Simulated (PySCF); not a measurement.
```xyz
14
charge 0, multiplicity 1
C    -1.1793    1.5559   -0.8796
C    -1.0036    0.4716   -0.1076
C    -2.1857   -0.3523    0.4024
C     0.2753    0.0657    0.3002
C     1.4397   -0.1976    0.4609
C     2.7733   -0.6276    0.3871
F     3.1750   -1.2823    1.4760
F     3.6145    0.4345    0.3255
F     3.1150   -1.4007   -0.6519
H    -0.3553    2.0630   -1.2183
H    -2.1625    1.8626   -1.1660
H    -2.2507   -0.5743    1.4945
H    -3.0688    0.2607    0.1103
H    -2.2144   -1.3303   -0.0605
```

Geometry: a frame of a GFN2-xTB molecular-dynamics simulation, not a minimum.

What structure does this define?

The molecule is C₆H₅F₃. Its SMILES string is `C=C(C)C#CC(F)(F)F`. It has no ring. Among its groups: alkene, alkyne, C–F bond. Coordination, clear cases only: 2 C trigonal planar; 2 C tetrahedral.

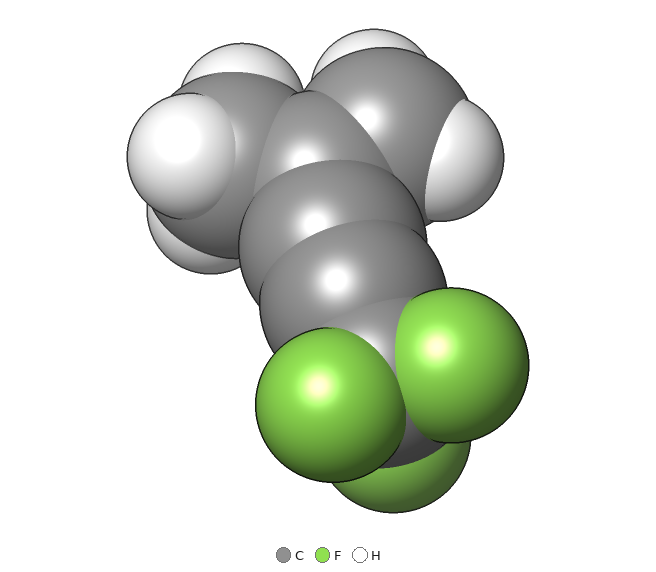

Timing: the PBE0/pcSseg-1 NMR shielding run behind this (14 atoms in its input) needed 58 s of wall time on one thread (processor not recorded).
